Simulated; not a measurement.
## Li27CO2: geometry relaxation (part 5 of 5)

Li27CO2 (slab, 30 atoms in the cell); DFT PBEsol, scalar-relativistic, plane waves, PAW, no spin polarisation; cutoff 420 eV, 2×2×1 k-mesh, Gaussian smearing of 0.15 eV. The input holds or restrains some coordinates. It belongs to a series of runs on one base structure; here: end point A relaxed.

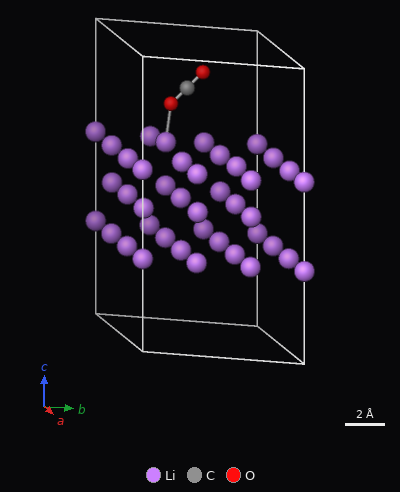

Fig. 1: The geometry at step 22 of the log (ball-and-stick view of the cell of the calculation, with the vacuum cut short, seen slightly off an axis).

### Summary

```csv
quantity,value
outcome,converged under the restraints of the input
electrons treated,97
free energy,−6843.1684 eV
Fermi energy,−0.982 eV
final volume,1235.23 Å³
"largest force (length of the vector) at the end, held atoms and coordinates included",0.044 eV/Å
hardware,"2 threads of Intel Xeon @ 2.90GHz (Ice Lake), 16 GiB of memory available, shared host"
wall time,3.8 min (CPU time 7.1 min)
peak memory,1.9 GiB
```

The program warns: the exchange-correlation potential is rough where the density is thin. The cell holds an odd number of electrons but the run has no spin polarisation.
